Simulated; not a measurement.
**C₃H₁₃AlSi: molecular dynamics (part 5 of 5)**

The same run, continued: C₃H₁₃AlSi; RKS PBE-D4/6-31G*. It belongs to a series of runs on one base structure; here: dynamics from the highest image of the converged band.

Geometry of the input (Å):
```
Al 0.1356  0.0308  -0.1042
H  -0.0984  -0.2806  1.5921
C  2.0303  -0.2812  -0.5562
H  2.2306  -1.3559  -0.7120
H  2.3192  0.2484  -1.4803
H  2.6956  0.0673  0.2524
C  -1.5853  -0.2421  -1.0523
H  -1.6862  -1.3229  -1.2725
H  -2.4096  -0.0041  -0.3540
C  -1.7349  0.5715  -2.3531
H  -2.6906  0.3546  -2.8657
H  -1.7072  1.6584  -2.1606
H  -0.9260  0.3513  -3.0730
Si 0.0191  2.5681  0.6289
H  1.0855  3.1507  1.5137
H  0.2623  3.1145  -0.7571
H  -1.3111  3.1051  1.0786
H  -0.0607  0.8363  1.4066
```

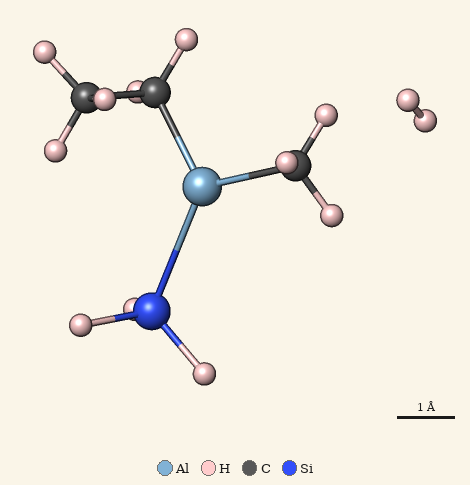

The geometry at step 167 of the log (ball-and-stick view, seen at a tilt).

Trajectory as extended XYZ, continued:
```
18
Properties=species:S:1:pos:R:3:forces:R:3 step=135 time_fs=67.5 energy=-17782.89220 temperature=335.5
Al    0.1651    0.4320   -0.3442    0.1338  -0.1318   0.2195
H    -0.2853   -2.4456    3.1281    0.0034   0.1194   0.1832
C     1.8442   -0.5579   -0.5732    0.0863  -0.3818   0.3046
H     1.4864   -1.5965   -0.4522    0.0704  -0.2300  -0.0369
H     2.3509   -0.5400   -1.5510    0.0285   0.2163  -0.0407
H     2.6009   -0.4165    0.2259   -0.0759   0.2041  -0.2225
C    -1.4841   -0.4256   -0.9852    0.0675   0.4842   0.2790
H    -1.3561   -1.4946   -1.2074   -0.0688  -0.0699  -0.1385
H    -2.3850   -0.2959   -0.3446    0.2672  -0.0306  -0.2487
C    -1.5944    0.4456   -2.2628   -0.8621   0.0783  -0.2411
H    -2.5326    0.2397   -2.8168    0.0289  -0.0199  -0.0557
H    -1.6423    1.5357   -2.0452    0.0599  -0.1235   0.0852
H    -0.7910    0.3071   -3.0023    0.2860  -0.1649   0.0100
Si   -0.0028    2.6756    0.6125   -0.8416   0.8302   0.0045
H     1.1193    3.1650    1.4321    0.5867  -0.0390   0.3867
H    -0.2160    3.8888   -0.2843    0.0726  -0.3473  -0.2270
H    -1.2138    2.8706    1.5207    0.1588  -0.2837  -0.0636
H    -0.2749   -2.0474    3.7723   -0.0016  -0.1102  -0.1979
18
Properties=species:S:1:pos:R:3:forces:R:3 step=140 time_fs=70.0 energy=-17782.89707 temperature=337.9
Al    0.1700    0.4457   -0.3588    0.1163  -0.3812   0.2413
H    -0.2918   -2.5419    3.1986    0.0010   0.0518   0.0883
C     1.8396   -0.5809   -0.5739    0.0193  -0.2785   0.1931
H     1.4958   -1.6258   -0.4410    0.0458  -0.0692  -0.0177
H     2.3591   -0.5680   -1.5499    0.0000   0.2228   0.1113
H     2.5713   -0.3989    0.2386    0.0290   0.1236  -0.2424
C    -1.4774   -0.4349   -0.9858   -0.4579   0.3310   0.3769
H    -1.3680   -1.5175   -1.2155   -0.0627   0.3312  -0.0047
H    -2.3950   -0.2865   -0.3488    0.6037  -0.1675  -0.3774
C    -1.6012    0.4374   -2.2628   -0.4287  -0.0989  -0.1908
H    -2.5210    0.2335   -2.8381   -0.1091  -0.0823  -0.0751
H    -1.6507    1.5214   -2.0320    0.0655  -0.0171   0.0234
H    -0.7742    0.2852   -2.9770    0.1828  -0.0150  -0.0484
Si   -0.0060    2.6886    0.6188   -0.0881   0.9738   0.3640
H     1.1441    3.2200    1.4520    0.0547  -0.3258  -0.0463
H    -0.2197    3.8877   -0.2810    0.0459  -0.2390  -0.3214
H    -1.1902    2.9065    1.5359   -0.0184  -0.3162   0.0271
H    -0.2862   -2.1892    3.8649    0.0006  -0.0436  -0.1011
18
Properties=species:S:1:pos:R:3:forces:R:3 step=144 time_fs=72.0 energy=-17782.89128 temperature=335.1
Al    0.1742    0.4561   -0.3701    0.0980  -0.5710   0.2603
H    -0.2970   -2.6165    3.2588   -0.0004  -0.0976  -0.2207
C     1.8359   -0.6003   -0.5736   -0.1410  -0.2181   0.0588
H     1.5054   -1.6527   -0.4328    0.0646   0.1149  -0.0120
H     2.3658   -0.5810   -1.5449   -0.0143   0.1971   0.1351
H     2.5486   -0.3793    0.2386    0.1798   0.0576  -0.1122
C    -1.4735   -0.4411   -0.9850   -0.2539   0.3438   0.0157
H    -1.3801   -1.5236   -1.2227    0.0085   0.3345   0.0423
H    -2.3795   -0.2855   -0.3670    0.1594  -0.1351   0.0129
C    -1.6083    0.4305   -2.2635    0.0641  -0.2976  -0.3116
H    -2.5156    0.2252   -2.8582   -0.0987  -0.0920  -0.0339
H    -1.6548    1.5089   -2.0203    0.0412   0.0848  -0.0457
H    -0.7529    0.2666   -2.9586   -0.1195   0.1384   0.0438
Si   -0.0088    2.7004    0.6243    0.4628   0.9409   0.5372
H     1.1682    3.2510    1.4674   -0.2977  -0.4903  -0.3255
H    -0.2206    3.8762   -0.2919    0.0186  -0.1176  -0.3659
H    -1.1715    2.9217    1.5490   -0.1734  -0.2975   0.1121
H    -0.2953   -2.3048    3.9345    0.0019   0.1048   0.2094
18
Properties=species:S:1:pos:R:3:forces:R:3 step=149 time_fs=74.5 energy=-17782.87041 temperature=325.1
Al    0.1796    0.4679   -0.3838    0.0611  -0.7596   0.3111
H    -0.3034   -2.7135    3.3253   -0.0004   0.0404   0.0965
C     1.8307   -0.6255   -0.5731   -0.1878   0.1163   0.0823
H     1.5207   -1.6805   -0.4231    0.0468   0.1367   0.0122
H     2.3736   -0.5868   -1.5323    0.0074   0.1302   0.0035
H     2.5299   -0.3522    0.2329    0.2243  -0.0595  -0.0121
C    -1.4695   -0.4471   -0.9842    0.1937   0.6361  -0.4573
H    -1.3941   -1.5158   -1.2297    0.1358  -0.0761   0.0078
H    -2.3554   -0.2907   -0.3861   -0.5832  -0.0112   0.5890
C    -1.6169    0.4206   -2.2659    0.3608  -0.3268  -0.3397
H    -2.5133    0.2103   -2.8843    0.0383  -0.0526   0.0954
H    -1.6579    1.4973   -2.0086   -0.0211   0.0620  -0.1547
H    -0.7333    0.2511   -2.9336   -0.3142   0.2412   0.0010
Si   -0.0114    2.7169    0.6322    0.6965   0.7340   0.4671
H     1.1827    3.2638    1.4694   -0.3999  -0.4925  -0.4118
H    -0.2208    3.8558   -0.3247   -0.0120  -0.0369  -0.3036
H    -1.1576    2.9250    1.5712   -0.2478  -0.2477   0.1198
H    -0.3066   -2.4451    4.0298    0.0016  -0.0340  -0.1064
18
Properties=species:S:1:pos:R:3:forces:R:3 step=153 time_fs=76.5 energy=-17782.87814 temperature=328.7
Al    0.1840    0.4762   -0.3942    0.0273  -0.8579   0.3882
H    -0.3086   -2.7902    3.3809   -0.0025   0.0862   0.2584
C     1.8259   -0.6452   -0.5723   -0.0135   0.5875   0.1935
H     1.5350   -1.6972   -0.4149   -0.0028  -0.0116   0.0383
H     2.3800   -0.5858   -1.5216    0.0005   0.0535  -0.0999
H     2.5241   -0.3328    0.2273    0.1121  -0.1901  -0.0467
C    -1.4658   -0.4497   -0.9849   -0.1456   0.8546  -0.2850
H    -1.4000   -1.5111   -1.2349    0.1989  -0.3067  -0.0016
H    -2.3568   -0.2961   -0.3795   -0.3642  -0.0304   0.4488
C    -1.6225    0.4115   -2.2689    0.2937  -0.1436  -0.1574
H    -2.5105    0.1959   -2.9017    0.0890  -0.0260   0.1620
H    -1.6611    1.4907   -2.0056   -0.0842  -0.0330  -0.2231
H    -0.7299    0.2485   -2.9138   -0.1755   0.2085  -0.2085
Si   -0.0124    2.7313    0.6393    0.4445   0.4752   0.1850
H     1.1779    3.2532    1.4540   -0.1840  -0.3283  -0.2592
H    -0.2214    3.8374   -0.3640   -0.0259  -0.0564  -0.1396
H    -1.1567    2.9168    1.5939   -0.1715  -0.2010   0.0139
H    -0.3156   -2.5580    4.1032    0.0036  -0.0805  -0.2671
18
Properties=species:S:1:pos:R:3:forces:R:3 step=158 time_fs=79.0 energy=-17782.86049 temperature=320.2
Al    0.1896    0.4847   -0.4064   -0.0187  -0.9247   0.5144
H    -0.3152   -2.8825    3.4606    0.0025  -0.0403  -0.1721
C     1.8199   -0.6671   -0.5705    0.2476   1.0187   0.1828
H     1.5525   -1.7190   -0.4027   -0.0382  -0.0961   0.0282
H     2.3875   -0.5820   -1.5132   -0.0940  -0.0633  -0.0882
H     2.5225   -0.3192    0.2178   -0.0081  -0.3057  -0.0522
C    -1.4623   -0.4493   -0.9869   -0.9002   0.6137   0.2118
H    -1.3969   -1.5195   -1.2407    0.1961  -0.0276   0.1066
H    -2.3733   -0.3051   -0.3507    0.4363  -0.1216  -0.1685
C    -1.6284    0.3996   -2.2733    0.1595   0.1039   0.0974
H    -2.5029    0.1763   -2.9151   -0.0180  -0.0467   0.1149
H    -1.6700    1.4808   -2.0136   -0.1565  -0.0537  -0.2219
H    -0.7337    0.2558   -2.9011    0.0929   0.0921  -0.4308
Si   -0.0130    2.7502    0.6484   -0.2322   0.0298  -0.3672
H     1.1647    3.2239    1.4226    0.3559   0.0082   0.1221
H    -0.2235    3.8111   -0.4195   -0.0309  -0.1050   0.1303
H    -1.1638    2.8960    1.6222    0.0076  -0.1269  -0.1723
H    -0.3266   -2.7023    4.1842   -0.0017   0.0451   0.1649
18
Properties=species:S:1:pos:R:3:forces:R:3 step=163 time_fs=81.5 energy=-17782.81471 temperature=298.1
Al    0.1952    0.4913   -0.4174   -0.0772  -0.9464   0.6360
H    -0.3217   -2.9763    3.5336    0.0005  -0.0034  -0.0313
C     1.8151   -0.6841   -0.5679    0.2936   0.9631   0.0280
H     1.5681   -1.7449   -0.3892   -0.0304   0.1070  -0.0508
H     2.3893   -0.5820   -1.5099   -0.1877  -0.1622  -0.0288
H     2.5213   -0.3231    0.2059    0.0448  -0.2747   0.0955
C    -1.4629   -0.4458   -0.9880   -0.7997   0.1435   0.2610
H    -1.3821   -1.5289   -1.2402    0.1609   0.3536   0.2005
H    -2.3675   -0.3205   -0.3296    0.5193  -0.0658  -0.3534
C    -1.6333    0.3881   -2.2773    0.2765   0.1786  -0.0153
H    -2.4966    0.1538   -2.9219   -0.1513  -0.1002   0.0201
H    -1.6880    1.4684   -2.0344   -0.1941   0.0650  -0.1303
H    -0.7338    0.2688   -2.9124    0.0085   0.0035  -0.2894
Si   -0.0141    2.7691    0.6567   -0.6329  -0.4221  -0.7844
H     1.1718    3.1945    1.3979    0.6764   0.2455   0.3610
H    -0.2275    3.7790   -0.4676   -0.0358  -0.0646   0.3290
H    -1.1709    2.8677    1.6406    0.1285  -0.0278  -0.2725
H    -0.3377   -2.8450    4.2716    0.0002   0.0075   0.0252
18
Properties=species:S:1:pos:R:3:forces:R:3 step=167 time_fs=83.5 energy=-17782.80793 temperature=294.7
Al    0.1995    0.4950   -0.4252   -0.1304  -0.9268   0.7242
H    -0.3269   -3.0516    3.5900   -0.0076   0.0369   0.2842
C     1.8123   -0.6943   -0.5656    0.2257   0.7835  -0.0280
H     1.5790   -1.7619   -0.3803   -0.0579   0.2542  -0.1121
H     2.3832   -0.5886   -1.5088   -0.1738  -0.1879  -0.0541
H     2.5221   -0.3380    0.2000    0.1337  -0.1809   0.2076
C    -1.4662   -0.4424   -0.9880   -0.0507   0.0617  -0.0586
H    -1.3633   -1.5234   -1.2317    0.1494   0.2884   0.1585
H    -2.3421   -0.3357   -0.3265   -0.0544   0.0762  -0.0391
C    -1.6362    0.3795   -2.2806    0.3141   0.1964  -0.3377
H    -2.4973    0.1317   -2.9260   -0.1193  -0.1149   0.0262
H    -1.7106    1.4608   -2.0570   -0.1836   0.1132  -0.0481
H    -0.7334    0.2797   -2.9340   -0.2124  -0.0445  -0.0107
Si   -0.0158    2.7836    0.6623   -0.3014  -0.6753  -0.7783
H     1.2044    3.1804    1.3922    0.3939   0.2331   0.2253
H    -0.2322    3.7506   -0.4927   -0.0502   0.0622   0.3642
H    -1.1715    2.8437    1.6441    0.1168   0.0578  -0.2340
H    -0.3465   -2.9585    4.3431    0.0082  -0.0333  -0.2895
18
Properties=species:S:1:pos:R:3:forces:R:3 step=172 time_fs=86.0 energy=-17782.77652 temperature=279.6
Al    0.2046    0.4978   -0.4336   -0.1867  -0.8357   0.8437
H    -0.3336   -3.1443    3.6727    0.0017  -0.0020  -0.0588
C     1.8098   -0.7033   -0.5628    0.2493   0.7493   0.0860
H     1.5890   -1.7703   -0.3751   -0.1736   0.1592  -0.1189
H     2.3669   -0.6066   -1.5108   -0.0636  -0.1430  -0.1315
H     2.5300   -0.3662    0.2031    0.1150  -0.0891   0.1313
C    -1.4702   -0.4376   -0.9884    0.8021   0.3785  -0.3600
H    -1.3316   -1.5035   -1.2134    0.1483  -0.1546   0.0111
H    -2.3161   -0.3501   -0.3228   -0.6894   0.2103   0.3386
C    -1.6387    0.3698   -2.2864   -0.0573   0.3069  -0.6289
H    -2.5037    0.0981   -2.9291    0.0370  -0.0863   0.1092
H    -1.7484    1.4564   -2.0876   -0.1149  -0.0111   0.0182
H    -0.7442    0.2906   -2.9612   -0.2467  -0.1036   0.1863
Si   -0.0183    2.8004    0.6677    0.5778  -0.9307  -0.5556
H     1.2628    3.1746    1.3954   -0.2962   0.1104  -0.1176
H    -0.2409    3.7195   -0.5052   -0.0817   0.2924   0.2543
H    -1.1668    2.8170    1.6369   -0.0200   0.1442  -0.0619
H    -0.3573   -3.1018    4.4201   -0.0012   0.0050   0.0545
18
Properties=species:S:1:pos:R:3:forces:R:3 step=177 time_fs=88.5 energy=-17782.74158 temperature=262.7
Al    0.2093    0.4987   -0.4400   -0.2158  -0.6676   0.9745
H    -0.3403   -3.2368    3.7533    0.0056   0.0027  -0.1548
C     1.8087   -0.7086   -0.5596    0.4057   0.7974   0.1852
H     1.5886   -1.7700   -0.3767   -0.3039  -0.0628  -0.0669
H     2.3466   -0.6329   -1.5201    0.0226  -0.0535  -0.0905
H     2.5442   -0.3998    0.2132   -0.0089  -0.0356  -0.1055
C    -1.4707   -0.4310   -0.9902    0.5602   0.5615   0.0981
H    -1.2915   -1.4913   -1.1940    0.0586  -0.2779  -0.0550
H    -2.3251   -0.3530   -0.3035   -0.1852   0.1571  -0.1195
C    -1.6416    0.3615   -2.2951   -0.6782   0.3846  -0.5434
H    -2.5085    0.0593   -2.9262    0.0863  -0.0659   0.1081
H    -1.7928    1.4512   -2.1173   -0.0125  -0.1570   0.0590
H    -0.7678    0.2955   -2.9787    0.0739  -0.1395   0.0801
Si   -0.0197    2.8152    0.6720    1.1778  -1.1624  -0.4541
H     1.3049    3.1758    1.3925   -0.7161   0.0569  -0.2876
H    -0.2545    3.7056   -0.5027   -0.1066   0.4750   0.1022
H    -1.1634    2.7987    1.6259   -0.1583   0.1872   0.1189
H    -0.3680   -3.2451    4.4990   -0.0052  -0.0002   0.1512
18
Properties=species:S:1:pos:R:3:forces:R:3 step=181 time_fs=90.5 energy=-17782.73428 temperature=259.3
Al    0.2127    0.4983   -0.4436   -0.2206  -0.4938   1.0624
H    -0.3455   -3.3108    3.8122   -0.0099  -0.0145   0.2358
C     1.8091   -0.7100   -0.5564    0.4294   0.6007   0.0886
H     1.5757   -1.7711   -0.3810   -0.3324  -0.0425  -0.0341
H     2.3309   -0.6565   -1.5314    0.0335   0.0199   0.0435
H     2.5558   -0.4284    0.2178   -0.0310   0.0214  -0.2024
C    -1.4690   -0.4238   -0.9915    0.2445   0.3245   0.4515
H    -1.2568   -1.4922   -1.1804   -0.1108   0.0511  -0.0208
H    -2.3421   -0.3483   -0.2915    0.3698   0.0681  -0.5566
C    -1.6462    0.3563   -2.3041   -0.9539   0.2617  -0.3365
H    -2.5089    0.0253   -2.9194    0.0015  -0.0817   0.0086
H    -1.8293    1.4412   -2.1386    0.0529  -0.1190   0.0825
H    -0.7847    0.2936   -2.9890    0.3062  -0.1215  -0.0466
Si   -0.0190    2.8253    0.6746    1.1386  -1.2718  -0.5550
H     1.3098    3.1795    1.3787   -0.6794   0.0968  -0.2217
H    -0.2699    3.7142   -0.4957   -0.0987   0.4904   0.0774
H    -1.1667    2.7920    1.6216   -0.1500   0.1937   0.1625
H    -0.3768   -3.3597    4.5675    0.0103   0.0167  -0.2389
18
Properties=species:S:1:pos:R:3:forces:R:3 step=186 time_fs=93.0 energy=-17782.77356 temperature=278.1
Al    0.2166    0.4969   -0.4459   -0.2025  -0.2488   1.1245
H    -0.3524   -3.4040    3.8966   -0.0038  -0.0097   0.0773
C     1.8115   -0.7093   -0.5522    0.1907   0.1200  -0.1642
H     1.5422   -1.7733   -0.3883   -0.2446   0.2081  -0.0064
H     2.3131   -0.6847   -1.5427    0.0386   0.0953   0.1582
H     2.5695   -0.4626    0.2134    0.0831   0.1003  -0.1129
C    -1.4656   -0.4134   -0.9912    0.4200   0.0627   0.2642
H    -1.2201   -1.4894   -1.1646   -0.2872   0.3569  -0.0062
H    -2.3449   -0.3389   -0.3047    0.3431   0.0178  -0.4518
C    -1.6560    0.3508   -2.3168   -0.7325  -0.1214  -0.2572
H    -2.5099   -0.0217   -2.9110   -0.0954  -0.0903  -0.1211
H    -1.8720    1.4233   -2.1608    0.0834   0.0767   0.0790
H    -0.7907    0.2852   -3.0034    0.1767  -0.0289   0.0355
Si   -0.0162    2.8355    0.6768    0.4251  -1.2981  -0.8983
H     1.2821    3.1901    1.3511   -0.1772   0.2403   0.0863
H    -0.2941    3.7503   -0.4818   -0.0445   0.3290   0.1965
H    -1.1780    2.7939    1.6242    0.0229   0.1788   0.0765
H    -0.3873   -3.5019    4.6422    0.0040   0.0114  -0.0798
18
Properties=species:S:1:pos:R:3:forces:R:3 step=191 time_fs=95.5 energy=-17782.80173 temperature=291.8
Al    0.2200    0.4950   -0.4458   -0.1396   0.0188   1.1436
H    -0.3595   -3.4975    3.9846    0.0117   0.0458  -0.2270
C     1.8149   -0.7078   -0.5487   -0.1112  -0.1199  -0.2808
H     1.4944   -1.7639   -0.3957   -0.1041   0.2994   0.0535
H     2.2979   -0.7074   -1.5456    0.0845   0.1353   0.0749
H     2.5878   -0.4912    0.2024    0.1474   0.1168   0.0164
C    -1.4600   -0.4025   -0.9899    0.9500   0.2677  -0.4032
H    -1.1996   -1.4682   -1.1496   -0.2763   0.0817  -0.0817
H    -2.3307   -0.3280   -0.3420   -0.3485   0.0454   0.2173
C    -1.6694    0.3446   -2.3309   -0.3333  -0.4621  -0.3115
H    -2.5156   -0.0736   -2.9091   -0.0162   0.0009  -0.1160
H    -1.9099    1.4094   -2.1787    0.0861   0.1355   0.0137
H    -0.7873    0.2752   -3.0153   -0.1717   0.0855   0.2023
Si   -0.0125    2.8429    0.6771   -0.4823  -1.2317  -1.2637
H     1.2447    3.2152    1.3290    0.4711   0.4000   0.4457
H    -0.3208    3.8056   -0.4562    0.0290   0.0867   0.3286
H    -1.1878    2.8064    1.6312    0.2150   0.1384  -0.0372
H    -0.3976   -3.6439    4.7131   -0.0115  -0.0444   0.2250
18
Properties=species:S:1:pos:R:3:forces:R:3 step=195 time_fs=97.5 energy=-17782.82727 temperature=304.2
Al    0.2225    0.4935   -0.4438   -0.0415   0.2413   1.1452
H    -0.3648   -3.5709    4.0477   -0.0075  -0.0331   0.1288
C     1.8173   -0.7070   -0.5468   -0.1587   0.0156  -0.2038
H     1.4512   -1.7443   -0.3995   -0.0158   0.1339   0.1187
H     2.2892   -0.7199   -1.5446    0.1116   0.1321  -0.0564
H     2.6083   -0.5091    0.1937    0.0275   0.0678   0.0053
C    -1.4523   -0.3929   -0.9900    0.8318   0.6026  -0.6275
H    -1.1950   -1.4472   -1.1409   -0.1824  -0.3311  -0.1528
H    -2.3310   -0.3175   -0.3655   -0.5078   0.0500   0.4584
C    -1.6815    0.3382   -2.3433   -0.2276  -0.5112  -0.2125
H    -2.5211   -0.1152   -2.9125    0.0930   0.1164  -0.0474
H    -1.9365    1.4035   -2.1922    0.0886  -0.0056  -0.0638
H    -0.7903    0.2704   -3.0171   -0.2459   0.1352   0.1482
Si   -0.0101    2.8469    0.6754   -0.6673  -1.0488  -1.2683
H     1.2319    3.2516    1.3288    0.5536   0.3794   0.4862
H    -0.3412    3.8545   -0.4222    0.0712  -0.0643   0.3326
H    -1.1871    2.8224    1.6357    0.2693   0.0857  -0.0604
H    -0.4063   -3.7588    4.7771    0.0076   0.0342  -0.1304
18
Properties=species:S:1:pos:R:3:forces:R:3 step=200 time_fs=100.0 energy=-17782.88189 temperature=330.4
Al    0.2255    0.4920   -0.4390    0.1330   0.4949   1.1263
H    -0.3718   -3.6645    4.1333   -0.0119  -0.0619   0.1881
C     1.8196   -0.7057   -0.5454   -0.0460   0.2901  -0.1428
H     1.3967   -1.7138   -0.3978    0.0856  -0.1292   0.1593
H     2.2838   -0.7287   -1.5461    0.0504   0.0879  -0.0907
H     2.6342   -0.5283    0.1826   -0.1883  -0.0020  -0.0470
C    -1.4394   -0.3781   -0.9927   -0.2104   0.5330  -0.3230
H    -1.1991   -1.4379   -1.1380   -0.1502  -0.3326  -0.1360
H    -2.3532   -0.3021   -0.3736    0.2411  -0.0098   0.0805
C    -1.6977    0.3279   -2.3595   -0.2461  -0.3771   0.1343
H    -2.5232   -0.1609   -2.9193    0.0855   0.1755  -0.0144
H    -1.9651    1.3951   -2.2128    0.0539  -0.1643  -0.1232
H    -0.8057    0.2714   -3.0130   -0.0153   0.1233  -0.1416
Si   -0.0083    2.8500    0.6710   -0.0713  -0.6378  -0.8392
H     1.2421    3.3159    1.3526    0.0139   0.0869   0.1596
H    -0.3630    3.9121   -0.3626    0.0828  -0.1381   0.1795
H    -1.1725    2.8467    1.6387    0.1811  -0.0017   0.0197
H    -0.4166   -3.9005    4.8503    0.0120   0.0628  -0.1894
```

Summary:

| quantity | value |
| --- | --- |
| outcome | finished |
| mean temperature over the second half | 321 K |
| trajectory | 200 steps, 100 fs |
| ensemble | nve |
| temperature in the input | 100.0 K |
| time step | 0.5 fs |
| potential energy (last step) | −17782.8819 eV |
| mean-field energy (last step) | −17782.5724 eV |
| largest force (length of the vector) (last step) | 1.237 eV/Å |
| wall time | 5.5 min (CPU time 21 min) |
| peak memory | 0.17 GiB |

Notes:

So short a trajectory is not equilibrated.

Hardware: 4 threads of Arm Neoverse V1. The host was shared with other jobs. The program was a development build.
